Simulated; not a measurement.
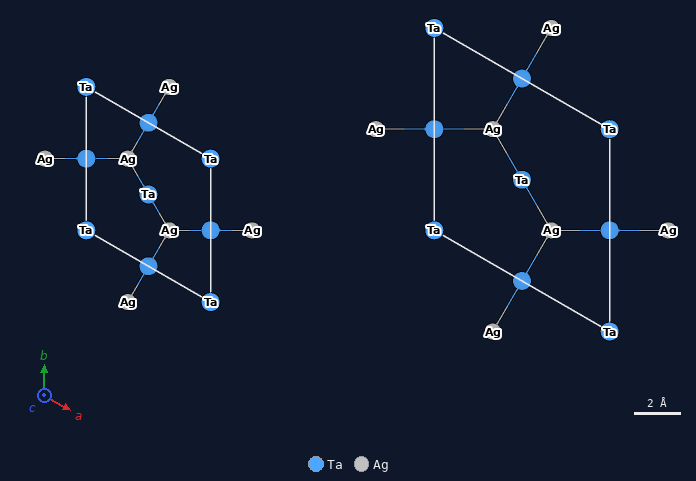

Two geometries of solid Ta₂Ag (a generated structure, set up in P6/mmm) (coarse preliminary run), drawn at one scale. One is the start of a relaxation, the other its converged end. Style: ball-and-stick. Shown: the cell of the calculation, along the c axis.

These are results of DFT PBE, scalar-relativistic, plane waves, PAW, not measurements. Set-up: plane-wave cutoff 420 eV; k-point mesh 3 × 3 × 4; occupations gaussian; smearing width 0.1 eV; no spin polarisation; cell and atoms relaxed; force threshold 0.04 eV/Å; at most 70 steps.

Which geometry has the lower energy?

The right one is the relaxed one. Over 13 accepted moves (15 points after the start) the energy falls by 52.569 eV per cell of the calculation. All forces vanish by symmetry, so only the cell relaxes. Pressure: 154.34 GPa at the start and 0.22 GPa at the end. At 2 points the geometry stayed and the basis and grid were re-selected for the new cell (energy shift of 1.264 eV per cell of the calculation at most each time). No atom moves by more than 0.005 Å relative to the cell. The volume changes by +37.2 %, with a = b 6.245 → 8.812 Å (+41.1 %), c 3.901 → 2.687 Å (−31.1 %). Some distances before and after: Ta–Ta 3.122 → 4.406 Å, Ag–Ag 3.901 → 2.687 Å, Ta–Ta 3.901 → 2.687 Å, Ag–Ta 1.803 → 2.544 Å. The space group stays P6/mmm (No. 191). The run took 83 s on 1 thread of Arm Neoverse V1, on a shared host, peak memory 0.44 GiB.

Limits of the set-up: the k-point mesh is coarse for a cell with partly filled bands.
